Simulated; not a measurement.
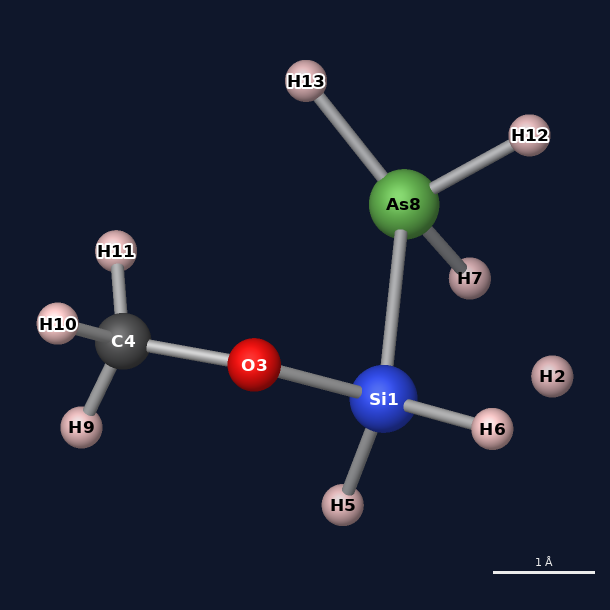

Figure made from data computed with an electronic-structure code.

Geometry: start.

What is the geometry at O3?

Answer. O3 has 2 neighbours (Si1 at 1.68, C4 at 1.40 Å); the arrangement is bent.

Describe the coordination of atom 1.

Answer. Si1 has 4 neighbours (O3 at 1.68, H5 at 1.49, H6 at 1.48, As8 at 2.34 Å); the arrangement is tetrahedral.

How are the neighbours of atom 4 arranged?

Answer. C4 has 4 neighbours (O3 at 1.40, H9 at 1.11, H10 at 1.10, H11 at 1.11 Å); the arrangement is tetrahedral.

What is the dihedral angle As8–Si1–O3–C4?

Answer. 63° in size, that is gauche.

Run time: a run of the PBE0-D4/def2-SVP calculation behind this (13 atoms in its input) took 61 s of wall time on 8 threads of Arm Neoverse V1. The host was shared, and the program was a development build.
